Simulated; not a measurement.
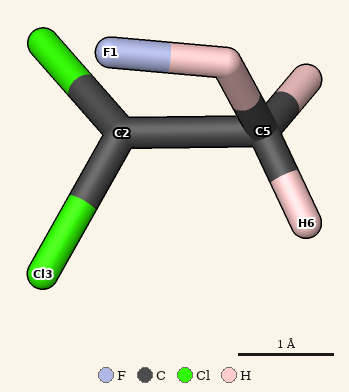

Starting structure of C2H3Cl2F. A stick model, seen at a tilt.

The reaction that was planned forms F1–H8 and breaks F1–C2, C5–H8 (atoms numbered from 1 in input order).

Theory: RKS PBE0-D4/def2-SVP.

Input
```yaml
crystal:
  periodic: [false, false, false]
  atoms:
    - {symbol: F, position_ang: [-0.619300, -0.963300, 1.089400]}
    - {symbol: C, position_ang: [-0.233300, -0.437200, -0.349100]}
    - {symbol: Cl, position_ang: [0.736400, -1.705900, -1.032900]}
    - {symbol: Cl, position_ang: [-1.751300, -0.260600, -1.173800]}
    - {symbol: C, position_ang: [0.436800, 0.772100, 0.193500]}
    - {symbol: H, position_ang: [1.502200, 0.801700, 0.028900]}
    - {symbol: H, position_ang: [-0.045600, 1.702300, -0.064700]}
    - {symbol: H, position_ang: [-0.025900, 0.090800, 1.308700]}
basis:
  gaussian: {orbitals: def2-SVP}
hamiltonian: {xc: pbe0, dispersion: d4}
relax: {f_tol: 0.08, max_steps: 120, escape_saddle: false, constraints: [{distance: [0, 7]}, {distance: [0, 1]}, {distance: [4, 7]}]}
```

> What does the optimiser find from here?

The optimiser took 3 steps. The atom that moves furthest after the best rigid fit is H8 (0.028 Å). By element the largest moves are H 0.028 Å, Cl 0.022 Å, F 0.016 Å, C 0.016 Å. Some distances before and after: C5–H6 1.078 → 1.095 Å, C2–C5 1.485 → 1.473 Å. Bond angles that change, for instance: H6–C5–H7 112.4° → 114.5°. The run took about 16 core-seconds on a shared host.

The structure at the end:

```xyz
8

F    -0.6285   -0.9766    1.0893
C    -0.2312   -0.4321   -0.3392
Cl    0.7488   -1.6995   -1.0156
Cl   -1.7538   -0.2467   -1.1582
C     0.4384    0.7735    0.1781
H     1.5230    0.7886    0.0288
H    -0.0673    1.7134   -0.0664
H    -0.0294    0.0793    1.2831
```
